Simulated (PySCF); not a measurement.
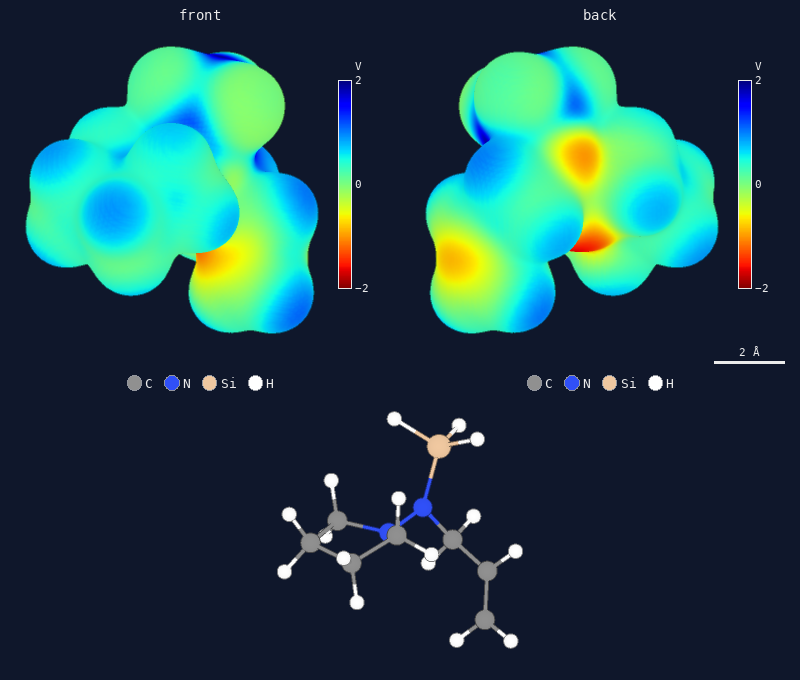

The picture shows: C$_{7}$H$_{16}$N$_{2}$Si. The electrostatic potential painted on the density surface at 0.004 e/bohr³, seen from the front and from behind; red is negative and blue positive. The bare structure is drawn below in the same view.

Geometry: PBE0-D3(BJ)/def2-SVP.

Computed with PBE0/pcSseg-1, SCF density, gas phase, non-relativistic in PySCF.

The calculation's input:

```
{"job": {"kind": "nmr", "xc": "PBE0", "basis": "pcSseg-1"}, "charge": 0, "multiplicity": 1}
C     -2.698849     1.278610    -1.214225
C     -2.567059     0.099135    -0.607335
C     -1.709265    -1.025050    -1.109402
N     -0.596780    -1.338823    -0.229832
Si    -0.683214    -2.608794     0.972355
N      0.364386    -0.339186    -0.183747
C      1.703062    -0.710250    -0.615469
C      2.591276     0.441822    -0.115291
C      1.646216     1.361298     0.681287
C      0.474127     0.457052     1.020652
H     -2.178937     1.490643    -2.154317
H     -3.326679     2.072896    -0.801194
H     -3.084803    -0.081732     0.343990
H     -1.319746    -0.777640    -2.112153
H     -2.319848    -1.939899    -1.215065
H     -1.403794    -2.247886     2.239847
H     -1.411038    -3.758713     0.356510
H      0.704258    -3.008648     1.351319
H      2.024851    -1.673483    -0.169253
H      1.725495    -0.840347    -1.709454
H      3.393311     0.052274     0.528828
H      3.079578     0.980311    -0.939726
H      2.122514     1.801544     1.568741
H      1.289489     2.186254     0.046404
H     -0.464691     0.998602     1.210266
H      0.699416    -0.158560     1.923630
```

Command:

```sh
OMP_NUM_THREADS=1 python probes_run.py task.json out
```

Q: Where is the surface potential most negative and most positive?

A: The most negative region (about −1.5 V) lies over N6, the most positive (about +1.6 V) over Si5. N6 is a likely acceptor of a hydrogen bond.

Q: What dipole moment does the calculation give?

A: Its dipole moment is 0.80 D.

Time and hardware: the PBE0/pcSseg-1 NMR shielding run behind this (26 atoms in its input) took 64 s (wall time) on one thread of Arm Neoverse V2, with a peak memory of 1.3 GiB. The host was shared with other jobs, which can slow a run.
